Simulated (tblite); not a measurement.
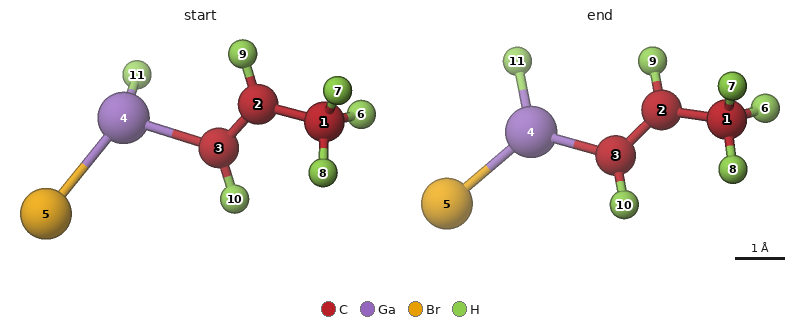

The structure of C$_{3}$H$_{6}$BrGa before (left) and after (right) a relaxation, at one scale.

Style: ball-and-stick. Shown at a tilt.

Computed with tblite 0.8.0, GFN2-xTB geometry optimisation, gas phase. 

Summarise the run.

H11 moves most after the best rigid fit: 0.81 Å. By element the largest moves are H 0.81 Å, Br 0.73 Å, Ga 0.33 Å, C 0.29 Å. Among the contacts that change: Ga4–Br5 2.562 → 2.284 Å, C3–Ga4 2.150 → 2.000 Å, Ga4–H11 1.503 → 1.576 Å, C1–H8 1.127 → 1.088 Å. Among the angles between lasting bonds that change: Br5–Ga4–H11 134.1° → 114.3°, C3–Ga4–H11 104.3° → 122.1°, C3–Ga4–Br5 107.0° → 123.6°. Among other motions, groups turn about C1–C2 by about 30°. The energy falls by 97.7 kJ/mol in 87 geometry steps. Cost: 0.74 s on 1 thread of Arm Neoverse N1, with other jobs on the host.
